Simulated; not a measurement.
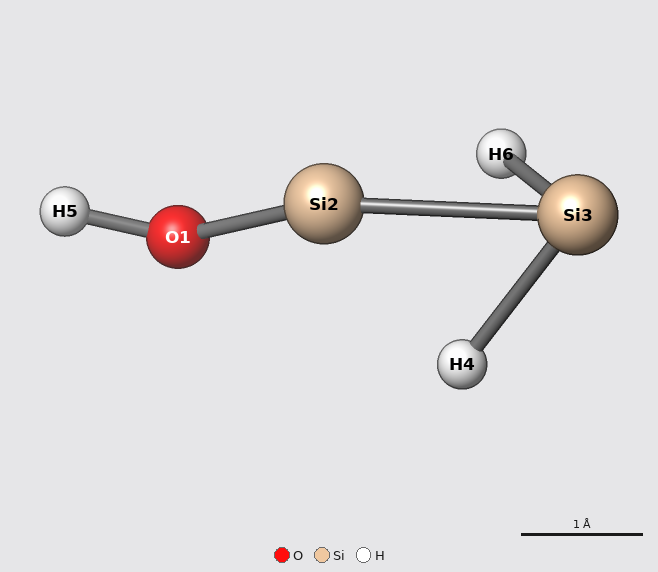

The view is orthographic, and the bar gives the scale. Charge +1, singlet. The computed structure is the end point of a PBE0-D4/def2-TZVP optimisation. No frequency run is at hand to confirm it as a minimum.

Write Cartesian coordinates in Å in the frame of the picture: x to the right, y up, z towards the viewer, origin at the mean of the atomic positions.

```xyz
6
H3OSi2
O   -1.44  -0.05  -0.62
Si  -0.23   0.22   0.36
Si   1.88   0.13   0.94
H    0.92  -1.11   0.38
H   -2.37   0.16  -0.55
H    1.24   0.64  -0.51
```

A run of the PBE0-D4/def2-TZVP calculation behind this (6 atoms in its input) needed 41 s of wall time on 2 threads of Intel Xeon Platinum 8259CL. The host was shared, and the program was a development build.
